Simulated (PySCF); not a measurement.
# C4H12O4Ti, SMILES `CO[Ti](OC)(OC)OC`: electronic structure

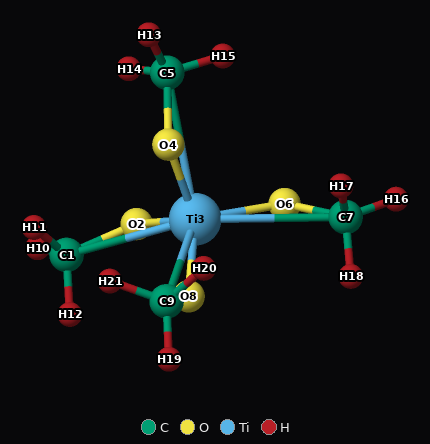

The molecule, with its atoms numbered as below. No frequency check shows the geometry to be a minimum.

Cartesian coordinates (Å):

```
C1       2.6651    0.0057   -0.8542
O2       1.4104   -0.5474   -1.0907
Ti3     -0.0010   -0.0247   -0.2225
O4      -0.0013   -0.7917    1.3402
C5      -0.0083   -2.1806    1.4764
O6      -1.4160   -0.5380   -1.0890
C7      -2.6667    0.0236   -0.8510
O8       0.0051    1.6757    0.0729
C9       0.0148    2.3542    1.2877
H10      3.4219   -0.5318   -1.4458
H11      2.9327   -0.0806    0.2156
H12      2.6859    1.0701   -1.1453
H13     -0.0086   -2.4412    2.5461
H14      0.8900   -2.6187    1.0044
H15     -0.9071   -2.6126    1.0055
H16     -3.4278   -0.5088   -1.4417
H17     -2.9335   -0.0609    0.2191
H18     -2.6807    1.0881   -1.1421
H19      0.0184    3.4396    1.1042
H20     -0.8890    2.1001    1.8777
H21      0.9046    2.0941    1.8766
```

## 1. Bonding charge

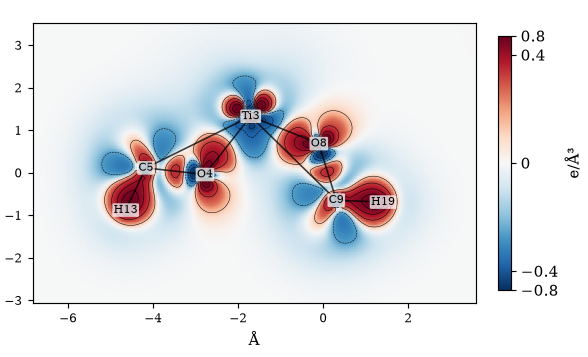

Deformation density (molecule less spherical, spin-averaged free atoms) in the plane of Ti3, O4, C5, O8, C9, H13 and H19; colour scale in e/Å³, logarithmic beyond ±0.1; red: gain, blue: loss.

Level of theory: BLYP/def2-SVP (PySCF), at a geometry from GFN2-xTB. This is a single-reference result, which may miss multireference character in this system.

**How much density has each bond in this plane gained at its critical point, relative to the free atoms?**

C9–H19: +0.68 e/Å³ at the bond critical point (bond length 1.10 Å, Mayer order 1.0). C5–H13: +0.68 e/Å³ at the bond critical point (bond length 1.10 Å, Mayer order 1.0). Ti3–O4: +0.14 e/Å³ at the bond critical point (bond length 1.74 Å, Mayer order 1.2). Ti3–O8: +0.11 e/Å³ at the bond critical point (bond length 1.73 Å, Mayer order 1.2); up to 0.6 Å beside the axis the gain reaches +0.32 e/Å³. O4–C5: +0.08 e/Å³ at the bond critical point (bond length 1.40 Å, Mayer order 1.0); up to 0.6 Å beside the axis the gain reaches +0.26 e/Å³. O8–C9: +0.08 e/Å³ at the bond critical point (bond length 1.39 Å, Mayer order 1.0); up to 0.6 Å beside the axis the gain reaches +0.26 e/Å³. In all, 4.5 electrons gather in the regions of gain relative to the promolecule. A small or negative value marks a very polar bond, one between electron-rich atoms, whose free-atom densities already overlap strongly, a long bond to a heavier atom, or a closed-shell contact such as a hydrogen bond.

**Where do the Hirshfeld charges lie?**

The highest Hirshfeld charge is on Ti3 (+0.52 e), the lowest on O4 (−0.24 e).

## 2. Bond critical points

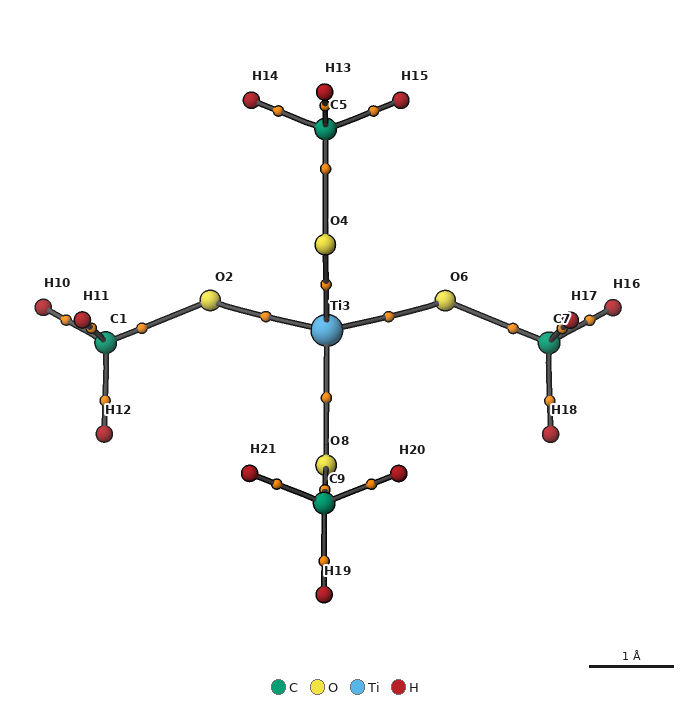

Molecular graph of the electron density (QTAIM): bond paths, bond critical points (orange), ring points (yellow, if any); weak paths are dashed.

**How many critical points of each kind are there, and does the count close?**

21 nuclei, 20 bond, 0 ring and 0 cage critical points: 21 − 20 + 0 − 0 = 1, as the Poincaré–Hopf relation requires.

**Tabulate density, Laplacian, ellipticity and energy density at the bond critical points (atomic units).**

```
            bond  length (Å)  ρ (a.u.)  ∇²ρ (a.u.)     ε  H (a.u.)
          C9–H21       1.098     0.277       −1.03  0.04    −0.295
          C9–H19       1.101     0.275       −1.02  0.04    −0.292
C1–H10 (2 alike)       1.101     0.275       −1.02  0.04    −0.291
          C5–H13       1.101     0.275       −1.01  0.04    −0.291
C5–H15 (2 alike)       1.103     0.274       −1.01  0.04    −0.290
C7–H18 (2 alike)       1.104     0.274       −1.00  0.04    −0.289
C1–H11 (2 alike)       1.106     0.272       −0.98  0.04    −0.284
          C9–H20       1.109     0.271       −0.98  0.04    −0.283
 C1–O2 (2 alike)       1.391     0.266       −0.43  0.02    −0.387
           O8–C9       1.392     0.262       −0.38  0.01    −0.383
           O4–C5       1.396     0.262       −0.41  0.01    −0.378
          Ti3–O8       1.726     0.181       +0.92  0.11    −0.065
Ti3–O6 (2 alike)       1.737     0.179       +0.88  0.11    −0.064
          Ti3–O4       1.741     0.178       +0.87  0.15    −0.063
```

**What kind of interaction is Ti3–O8?**

Polar or intermediate (positive Laplacian, negative energy density H): ρ = 0.181, ∇²ρ = +0.92, H = −0.065 a.u.

## 3. Electrostatic potential

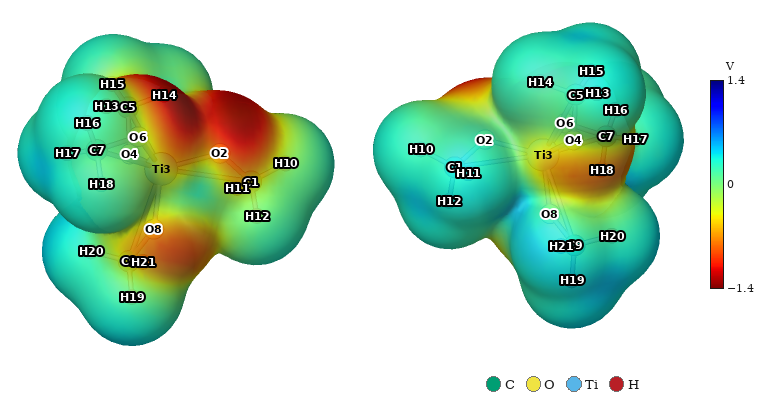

Electrostatic potential on the surface of electron density 0.001 a.u. (back view left, front view right).

**Where are the extremes of the potential on the surface?**

Highest: 0.56 V, about equally far (1.7 Å) from H17 and H20. Further maxima include 0.45 V, 1.6 Å from H17, and at like points elsewhere. Lowest: −1.34 V, 1.8 Å from O2, and at like points elsewhere. Further minima include −0.94 V, 1.8 Å from O8; −0.86 V, 1.8 Å from O4. The surface is sampled at points, so like sites can differ by a few per cent and only the strongest of them is named.

## 4. In an electric field

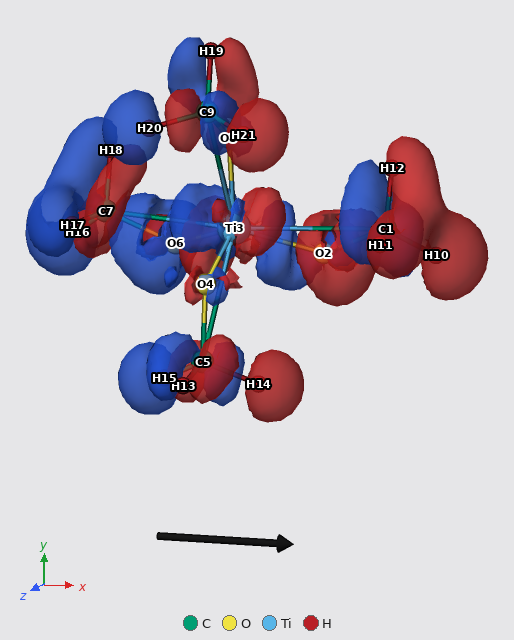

Change of the electron density in a uniform field of 0.10 V/Å along +x (arrow), surfaces at ±0.0008 e/Å³ (blue: gain, red: loss).

Method: PBE0/def2-SVP; geometry: GFN2-xTB; program: PySCF. This is a single-reference result, which may miss multireference character in this system. A basis without diffuse functions makes polarisabilities too small.

**What dipole is induced, and what polarisability does it imply?**

The induced dipole is 0.50 D (along the field); α along this axis, from the fields in both directions, is 98 bohr³ (14.5 Å³).

**Which atoms gain and lose the most charge?**

Electrons gather most on H16 (Hirshfeld charge changes by −0.004 e) and leave H10 most (+0.004 e); 0.045 electrons are displaced in all.

## 5. Removing or adding an electron

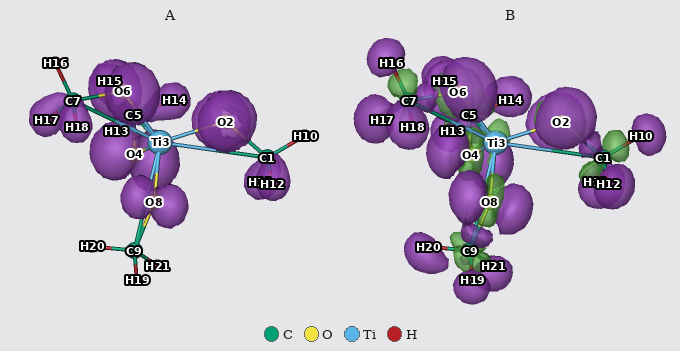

The Fukui function f⁻ from two separate SCF calculations and the density of the HOMO, at ±0.015 e/Å³ (purple positive, green negative).

PySCF calculation, PBE/def2-SVP, gas phase; geometry: GFN2-xTB. This is a single-reference result, which may miss multireference character in this system.

**Which panel is which, and how good is the frozen-orbital picture?**

B is f⁻ (it has negative regions), A the HOMO density. The HOMO lies on O4 (23 %), O2 and O6 (20 % each) and O8 (6 %); f⁻ (Hirshfeld-condensed) is largest on O2 and O6 (0.10 each), O4 (0.09) and O8 (0.07); the vertical ionisation energy is 8.70 eV (the stability of the cation's solution wasn't checked). Relaxation shifts 35 % of the electron between atoms. The orbital energy is −6.10 eV.

The PySCF runs shown took 42 s, 68 s and 4.3 min on 1 thread of Intel(R) Xeon(R) 6975P-C (Granite Rapids) (shared host).
